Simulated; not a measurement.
# CH7GeNO2: what the fields show

Input file:

```
crystal:
  periodic: [false, false, false]
  atoms:
    - { symbol: "N", position_ang: [-1.7084, -0.6971, 1.1665] }
    - { symbol: Ge, position_ang: [-0.1983, -0.8159, 0.1495] }
    - { symbol: O, position_ang: [1.0922, -1.4179, 1.1811] }
    - { symbol: C, position_ang: [0.367, 0.937, -0.5736] }
    - { symbol: O, position_ang: [1.4563, 0.7907, -1.3558] }
    - { symbol: H, position_ang: [-1.5694, 0.0824, 1.8876] }
    - { symbol: H, position_ang: [-2.4553, -0.2488, 0.5232] }
    - { symbol: H, position_ang: [-1.69382, -1.737, 1.16815] }
    - { symbol: H, position_ang: [1.8907, -1.5416, 0.62] }
    - { symbol: H, position_ang: [0.4698, 1.629, 0.298] }
    - { symbol: H, position_ang: [-0.5534, 1.3005, -1.1787] }
    - { symbol: H, position_ang: [1.6782, 1.7154, -1.6613] }
basis:
  gaussian: { orbitals: def2-SVP }
hamiltonian:
  xc: pbe
  dispersion: d4
relax:
  f_tol: 0.02
  max_steps: 50
output:
  orbitals: {}
```

Run with:

```sh
dft run input.yaml --threads 2 --pin off --max-ram 3072MiB --backend cpu --events-out ev --progress --plain --runs-dir out
```

The fields are those of the relaxed geometry.

All numbers below come from RKS PBE-D4/def2-SVP.

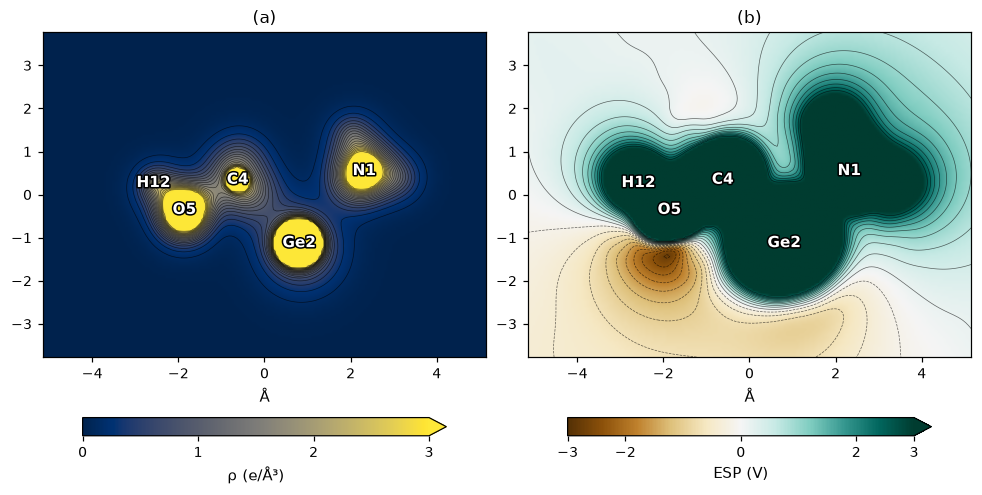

Figure 1. (a) total electron density; (b) molecular electrostatic potential on the plane of atoms N1, Ge2 and C4.

### Describe what can be read from this map.

- Atoms in the plane: N, Ge, C, O and H.
- C–O (1.42 Å): the density is about 2 e/Å³ at the midpoint, with its minimum of 1.7 e/Å³ about 0.5 Å from C.
- C–Ge (2.04 Å): ρ is about 0.79 e/Å³ halfway.
- Ge–N (2.26 Å): the density is about 0.38 e/Å³ at the midpoint.
- O–H (0.97 Å): ρ at the midpoint is about 3.6 e/Å³.
- In this plane, outside the dense part of the molecule, the potential is most negative (−2.7 V) near O5.

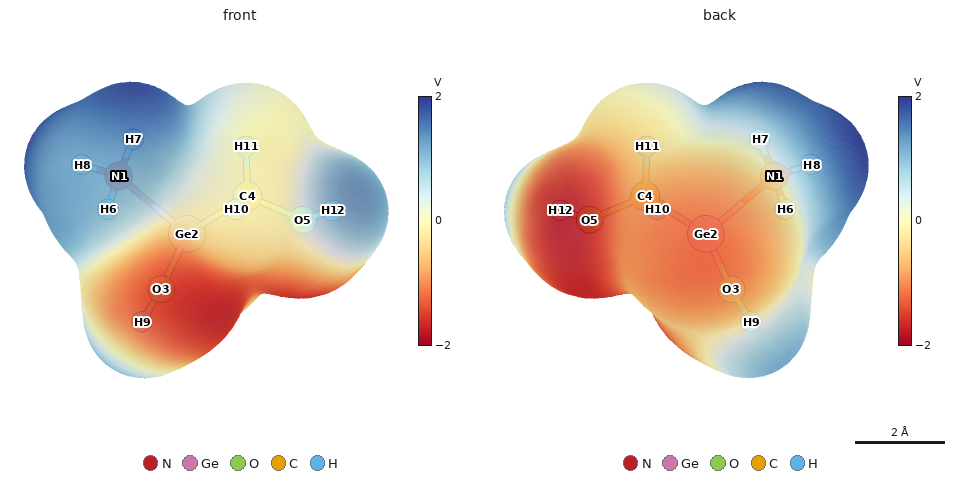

Figure 2. The molecular electrostatic potential painted on the density surface at 0.001 e/bohr³, seen from the front and from behind; the colour scale runs from red (negative) to blue (positive).

### Describe the electrostatic potential map.

The most negative region (about −1.8 V) lies over O3 and O5, the most positive (about +1.9 V) over H8.

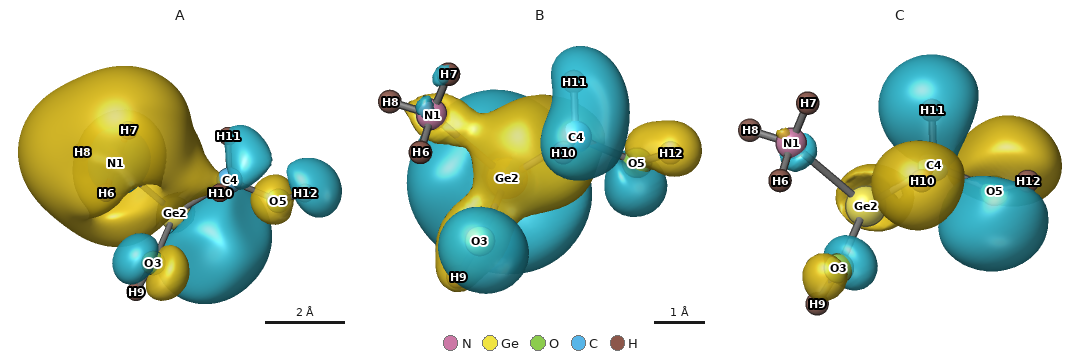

Figure 3. Three frontier orbitals at ±0.06 Å⁻³ᐟ² (yellow and cyan are the two phases), in no order.

### Order the three orbitals by energy and name them.

C is the HOMO−1 (−5.32 eV). By Hirshfeld shares it lies mainly on O5 (about 65 %), C4 (about 10 %) and H11 (about 10 %); largely a lone pair of O5. B is the HOMO (−4.28 eV). By Hirshfeld shares it lies mainly on Ge2 (about 55 %), C4 (about 20 %) and O3 (about 10 %). A is the LUMO (−0.54 eV). By Hirshfeld shares it lies mainly on Ge2 (about 45 %), N1 (about 15 %), H8 (about 10 %) and H7 (about 10 %).

### What is the HOMO–LUMO gap?

3.74 eV between the orbital energies.

Timing: the PBE-D4/def2-SVP relaxation behind this (12 atoms in its input) took 32 s (wall time) on 2 threads of Intel Xeon 6975P-C (Granite Rapids), with a peak memory of 0.18 GiB. The host was shared with other jobs. The program was a development build.
